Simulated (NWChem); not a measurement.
**Run report: CO, single-point calculation**

CO, computed with PBE0/def2-TZVP, RKS (NWChem 7.3.0).

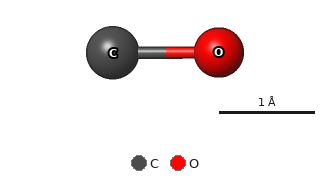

Fig. 1: The input geometry (ball-and-stick view, seen on its broad side). Bond lengths as drawn: C–O 1.12 Å.

**Input**
```
start calc
memory total 2200 mb
charge 0

geometry units angstroms noautosym nocenter noautoz
 C        0.479900      -0.155100       0.247200
 O       -0.479900       0.155100      -0.247200
end

basis "ao basis" spherical bse
 * library def2-TZVP
end

dft
 xc pbe0
 grid fine
 convergence energy 1e-08
 maxiter 100
 mulliken
 print low
end

task dft energy
```

Run on 1 thread of Intel Xeon (Sapphire Rapids), 16 GiB of memory available, shared host.

Command:
```bash
nwchem calc.nw > calc.out
```

**The program's output**
```
Northwest Computational Chemistry Package (NWChem) 7.3.0
             --------------------------------------------------------

           Job information
           ---------------

    nwchem branch   = 7.3.0
    use scalapack   = T
    input           = calc.nw
    prefix          = calc.
    data base       = ./calc.db
    status          = startup
    nproc           =        1

           Memory information
           ------------------

    heap     =     72089594 doubles =      550.0 Mbytes
    stack    =     72089599 doubles =      550.0 Mbytes
    global   =    144179200 doubles =     1100.0 Mbytes (distinct from heap & stack)
    total    =    288358393 doubles =     2200.0 Mbytes
    verify   = yes
    hardfail = no

           Directory information
           ---------------------

  0 permanent = .
  0 scratch   = .

                                NWChem Input Module
                                -------------------

 Scaling coordinates for geometry "geometry" by  1.889725989
 (inverse scale =  0.529177249)

                             Geometry "geometry" -> ""
                             -------------------------

 Output coordinates in angstroms (scale by  1.889725989 to convert to a.u.)

  No.       Tag          Charge          X              Y              Z
 ---- ---------------- ---------- -------------- -------------- --------------
    1 C                    6.0000     0.47990000    -0.15510000     0.24720000
    2 O                    8.0000    -0.47990000     0.15510000    -0.24720000

      Atomic Mass
      -----------

      C                 12.000000
      O                 15.994910

 Effective nuclear repulsion energy (a.u.)      22.6117849311

            Nuclear Dipole moment (a.u.)
            ----------------------------
        X                 Y               Z
 ---------------- ---------------- ----------------
    -1.8137590038     0.5861930017    -0.9342805288

            XYZ format geometry
            -------------------
     2
 geometry
 C                     0.47990000    -0.15510000     0.24720000
 O                    -0.47990000     0.15510000    -0.24720000

 ==============================================================================
                                internuclear distances
 ------------------------------------------------------------------------------
       center one      |      center two      | atomic units |  angstroms
 ------------------------------------------------------------------------------
    2 O                |   1 C                |     2.12279  |     1.12333
 ------------------------------------------------------------------------------
                         number of included internuclear distances:          1
 ==============================================================================

 Summary of "ao basis" -> "" (spherical)
 ------------------------------------------------------------------------------
       Tag                 Description            Shells   Functions and Types
 ---------------- ------------------------------  ------  ---------------------
 *                         def2-TZVP                  on all atoms

                                 NWChem DFT Module
                                 -----------------

                      Basis "ao basis" -> "ao basis" (spherical)
                      -----
  [basis functions not shown]

 Summary of "ao basis" -> "ao basis" (spherical)
 ------------------------------------------------------------------------------
       Tag                 Description            Shells   Functions and Types
 ---------------- ------------------------------  ------  ---------------------
 C                         def2-TZVP                11       31   5s3p2d1f
 O                         def2-TZVP                11       31   5s3p2d1f

  Caching 1-el integrals
   Time after variat. SCF:      0.1

     ---------------------------------------------
      Total Density - Mulliken Population Analysis
     ---------------------------------------------

    Atom       Charge   Shell Charges
 -----------   ------   -------------------------------------------------------
    1 C    6     5.61   0.86  1.11  0.64  0.88  0.40  0.80  0.65  0.16  0.04  0.05  0.01
    2 O    8     8.39   0.79  1.18  0.62  0.93  0.25  1.94  1.96  0.68  0.00  0.02  0.00
   Time prior to 1st pass:      0.1

           Memory utilization after 1st SCF pass:
           Heap Space remaining (MW):       38.15            38151434
          Stack Space remaining (MW):       72.09            72089156

   convergence    iter        energy       DeltaE   RMS-Dens  Diis-err    time
 ---------------- ----- ----------------- --------- --------- ---------  ------
 d= 0,ls=0.0,diis     1   -113.1827810601 -1.36D+02  1.08D-02  4.77D-01     0.4
 d= 0,ls=0.0,diis     2   -113.0490363782  1.34D-01  6.57D-03  1.98D+00     0.6
 d= 0,ls=0.0,diis     3   -113.2296609243 -1.81D-01  9.56D-04  1.67D-02     0.9
 d= 0,ls=0.0,diis     4   -113.2308710616 -1.21D-03  2.79D-04  1.11D-03     1.1
 d= 0,ls=0.0,diis     5   -113.2309791790 -1.08D-04  1.34D-05  2.49D-06     1.4
 d= 0,ls=0.0,diis     6   -113.2309794071 -2.28D-07  1.28D-06  2.91D-08     1.7
 d= 0,ls=0.0,diis     7   -113.2309794092 -2.10D-09  2.59D-07  1.19D-09     1.9

         Total DFT energy =     -113.230979409215
      One electron energy =     -198.544768915798
           Coulomb energy =       76.474494985126
    Exchange-Corr. energy =      -13.772490409597
 Nuclear repulsion energy =       22.611784931054

 Numeric. integr. density =       14.000000009544

     Total iterative time =      1.8s

     ---------------------------------------------
      Total Density - Mulliken Population Analysis
     ---------------------------------------------

    Atom       Charge   Shell Charges
 -----------   ------   -------------------------------------------------------
    1 C    6     6.00   0.86  1.11  0.64  0.86  0.40  1.05  0.80  0.16  0.04  0.07  0.01
    2 O    8     8.00   0.79  1.18  0.62  0.90  0.26  1.87  1.74  0.59  0.00  0.03  0.00

     -------------------------------------------
      Total Density - Lowdin Population Analysis
     -------------------------------------------

    Atom       Charge   Shell Charges
 -----------   ------   -------------------------------------------------------
    1 C    6     6.25   0.92  1.04  0.52  0.58  0.43  0.96  1.03  0.35  0.06  0.27  0.09
    2 O    8     7.75   0.87  1.08  0.52  0.58  0.36  1.70  1.75  0.81  0.00  0.05  0.01

 Task  times  cpu:        1.9s     wall:        1.9s
 Total times  cpu:        1.9s     wall:        1.9s
```

**Key numbers**

- outcome: converged
- total energy: −113.230979 hartree
- wall time: 2.8 s
- peak memory: 0.1 GiB
